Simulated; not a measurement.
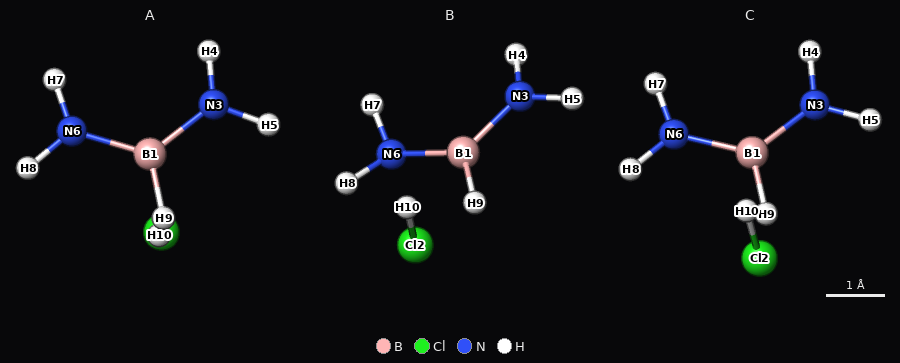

3 geometries from one relaxation of BN2H6Cl, in shuffled order. The picture is a ball-and-stick view, seen at a tilt.

The run was meant to prepare an end point of a later path (reaction) calculation, from a guessed geometry; whether the relaxed structure still is that end point isn't judged here.

Method: RKS PBE/6-31G*. (no spin polarisation; force threshold 0.03 eV/Å; at most 50 steps)

Order the frames from highest to lowest energy.

A, C, B. They are steps 0, 10, 21, at +9.99 kcal/mol, +5.94 kcal/mol relative to the last. H10 moves most after the best rigid fit: 1.13 Å. Largest moves by element: H 1.13 Å, Cl 0.90 Å, N 0.66 Å, B 0.35 Å. Near-neighbour distances that change, for instance: B1–N6 1.419 → 1.460 Å, Cl2–H10 1.340 → 1.372 Å, B1–N3 1.418 → 1.406 Å, N6–H8 1.015 → 1.021 Å. Among the angles between lasting bonds that change: B1–N6–H8 122.4° → 116.6°, B1–N6–H7 123.8° → 119.0°, H7–N6–H8 113.2° → 110.2°. Over 18 accepted moves (21 points after the start) the energy falls by 9.99 kcal/mol. The largest force component goes from 0.72 to 0.024 eV/Å. The line search rejected the trial steps at points 7, 16, 19 of the run, counted from 0. The forces were under the threshold at step 6 (counted from 0), but the run went on from there.

The PBE/6-31G* relaxation behind this (10 atoms in its input) took 50 s on one thread of Arm Neoverse V2, with a peak memory of 0.13 GiB. The command was `dft run input.yaml --threads 1 --pin off --max-ram 2048MiB --backend cpu --events-out ev --progress --plain --runs-dir out`. The host was shared, and the program was a development build.
